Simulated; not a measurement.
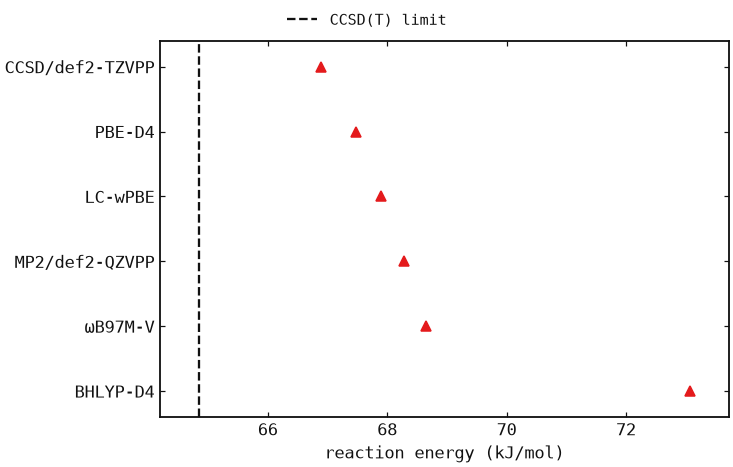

Electronic reaction energy of InH₃S₃ ([SH][In]([SH])[SH]) + CH₄O (CO) → CH₅InOS₂ (C[O][In]([SH])[SH]) + H₂S (S) (SMILES in brackets) at several levels (functionals in def2-TZVPP unless a basis is named), isolated molecules at PBE0-D4 triple-zeta geometries, minima by their frequencies, no zero-point or thermal terms. The line is frozen-core CCSD(T) at the basis limit (MP2 extrapolated from triple and quadruple zeta, plus CCSD(T) less MP2 in a smaller set). No dispersion term is added to LC-wPBE. The distance of CCSD/def2-TZVPP and MP2/def2-QZVPP to the limit includes basis error. Core potentials past Kr.

### Which level comes closest to the line (CCSD(T) limit), and which misses most?

Closest CCSD/def2-TZVPP (66.9 kJ/mol), against 64.8 kJ/mol; farthest BHLYP-D4 (73.1 kJ/mol).

### What range do the values span, the line included?

From 64.8 kJ/mol (CCSD(T) limit) to 73.1 kJ/mol (BHLYP-D4).

Known limits of this run: outer-core shells are correlated without core-valence functions, which makes the correlated values less sure; spin-orbit coupling is left out, and with In it can shift these values; one conformer of each flexible molecule.
